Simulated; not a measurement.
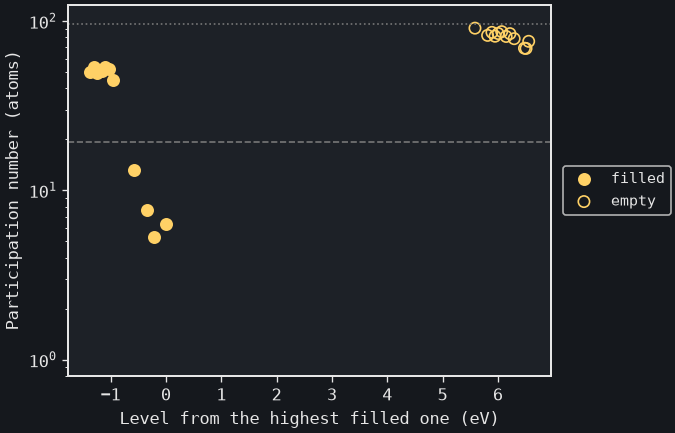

Levels near the gap of a 96-atom cell against the number of atoms over which each spreads (dotted: all atoms; dashed: a fifth of them). Host AlN with Sr on a site of Al.

The material is Al₄₇N₄₈Sr (defect cell), 96 atoms in the cell, cell charge −1 e.

Computed with an electronic-structure code: DFT, HSE06, PAW, plane waves, one k point, (0.25, 0.25, 0.25), 420 eV cutoff.

Question: Which of these levels are localised (under the dashed line)?

Answer: 4 of the 24 levels shown spread over less than a fifth of the cell: −0.58 eV (filled, over about 13 atoms, mostly N), −0.33 eV (filled, over about 8 atoms, mostly N), −0.21 eV (filled, over about 5 atoms, mostly N) and 0.00 eV (filled, over about 6 atoms, mostly N).

Question: How far apart are the highest filled and the lowest empty level?

Answer: The lowest empty level lies 5.59 eV above the highest filled one.

One k point in a finite cell, so levels carry errors of tenths of an eV.

Timing: the HSE06 single point behind this (96 atoms in its input) took 4.7 min (wall time) on 7 threads of Arm Neoverse V2. The command was `dft run in.yaml --threads 7 --pin off --max-ram 13300MiB --runs-dir r --events-out ev --progress --plain`. The host was shared, so the time is rough. The program was a development build.
